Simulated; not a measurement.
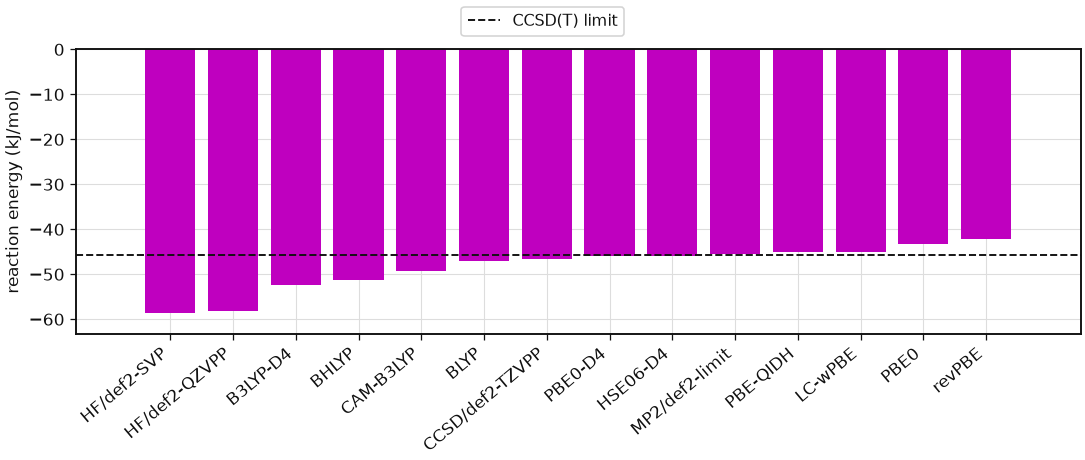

Electronic reaction energy of BGeNH₆ (B[NH][GeH3]) + SiHOCl₂F (O[Si](F)(Cl)Cl) → GeSiH₃OCl₂F (F[Si](Cl)(Cl)[O][GeH3]) + BNH₄ (BN) (SMILES in brackets) at several levels (functionals in def2-TZVPP unless a basis is named), isolated molecules at PBE0-D4 triple-zeta geometries, minima by their frequencies, no zero-point or thermal terms. The line is frozen-core CCSD(T) at the basis limit (MP2 extrapolated from triple and quadruple zeta, plus CCSD(T) less MP2 in a smaller set). PBE-QIDH holds a correlation term that converges slowly with the basis, so part of the distance to the limit is basis error. No dispersion term is added to BHLYP, CAM-B3LYP, BLYP, PBE-QIDH, LC-wPBE, PBE0 and revPBE. The distance of HF/def2-SVP and CCSD/def2-TZVPP to the limit includes basis error.

Which level comes closest to the line (CCSD(T) limit), and which misses most?

Answer. Closest HSE06-D4 (−45.9 kJ/mol), against −45.8 kJ/mol; farthest HF/def2-SVP (−58.6 kJ/mol).

Give the values.

Answer.
```csv
level,kJ/mol,less CCSD(T) limit
HF/def2-SVP,−58.6,−12.9
HF/def2-QZVPP,−58.1,−12.4
B3LYP-D4,−52.4,−6.6
BHLYP,−51.3,−5.5
CAM-B3LYP,−49.4,−3.6
BLYP,−47.2,−1.4
CCSD/def2-TZVPP,−46.7,−0.9
PBE0-D4,−46.0,−0.2
HSE06-D4,−45.9,−0.1
MP2/def2-limit,−45.6,0.2
PBE-QIDH,−45.2,0.6
LC-wPBE,−45.2,0.6
PBE0,−43.4,2.4
revPBE,−42.2,3.6
CCSD(T) limit,−45.8,0.0
```

Note: no scalar relativity up to krypton; outer-core shells are correlated without core-valence functions, which makes the correlated values less sure; one conformer of each flexible molecule.
